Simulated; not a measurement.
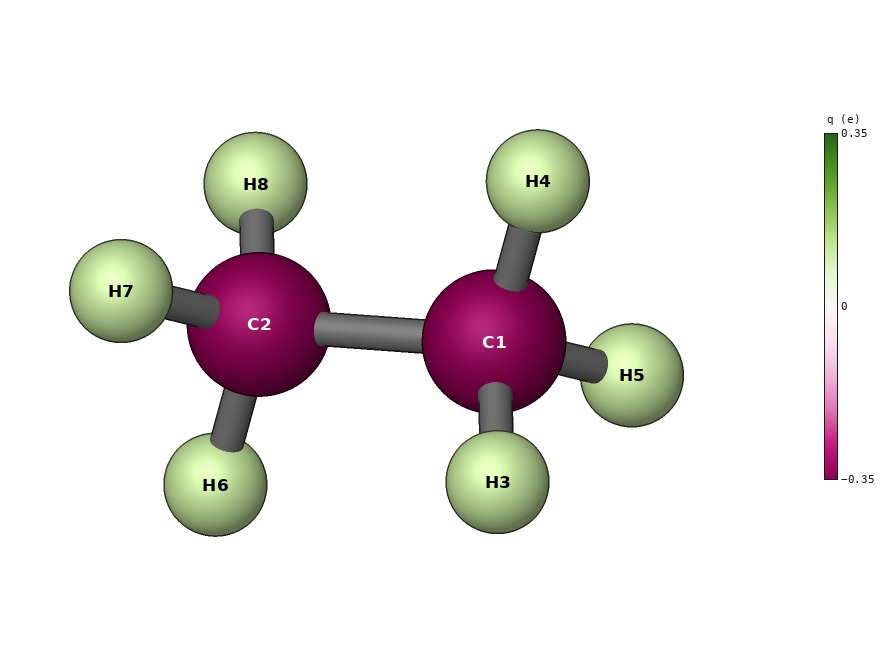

Atoms are coloured by their Mulliken charges. Computed geometry: PBE0-D4/def2-TZVP optimisation. Level of theory: RKS PBE0-D4/def2-TZVP.

List the Mulliken charges.

```json
{"atom": "C1", "value (e)": "−0.35"}
{"atom": "C2", "value (e)": "−0.35"}
{"atom": "H3", "value (e)": "0.12"}
{"atom": "H4", "value (e)": "0.12"}
{"atom": "H5", "value (e)": "0.12"}
{"atom": "H6", "value (e)": "0.12"}
{"atom": "H7", "value (e)": "0.12"}
{"atom": "H8", "value (e)": "0.12"}
```

Mulliken values depend strongly on the basis set and can even reverse the polarity of a bond.

Timing: the PBE0-D4/def2-TZVP vibrational analysis behind this (8 atoms in its input) took 15 s of wall time on 4 threads of Arm Neoverse V2. The host was shared, so the time is rough. The program was a development build.
